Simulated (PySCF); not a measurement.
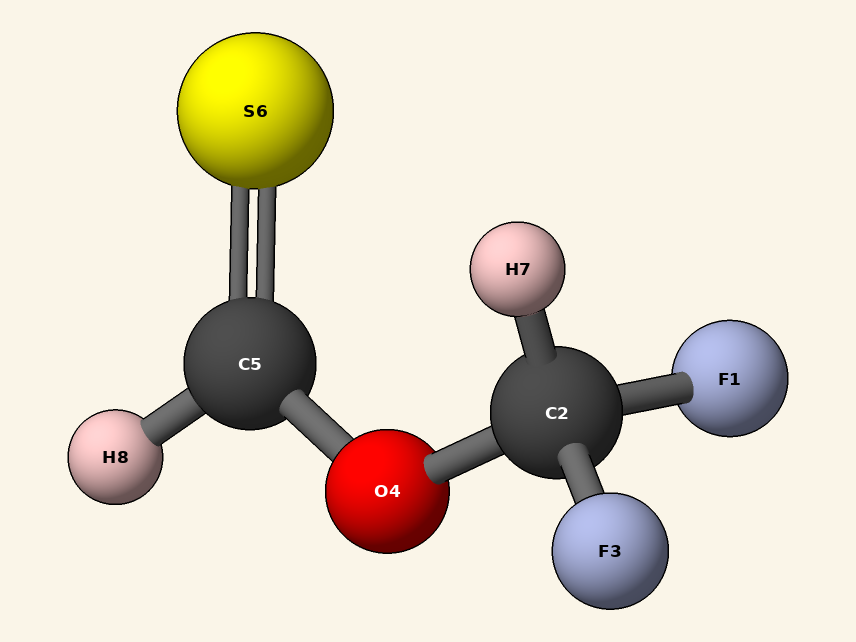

The questions are on isotropic NMR shieldings of the F atoms. Geometry: a frame of a GFN2-xTB molecular-dynamics simulation, not a minimum. Properties computed with GIAO PBE0/pcSseg-1 NMR shielding, non-relativistic, gas phase (PySCF 2.14.0).

List the isotropic NMR shieldings of the F atoms.

```tsv
atom	σ (ppm)
F1	270.2
F3	297.2
```

The PBE0/pcSseg-1 NMR shielding run behind this (8 atoms in its input) took 6.5 s of wall time on one thread of Intel Xeon Platinum 8375C, with a peak memory of 0.56 GiB. The host was shared with other jobs.
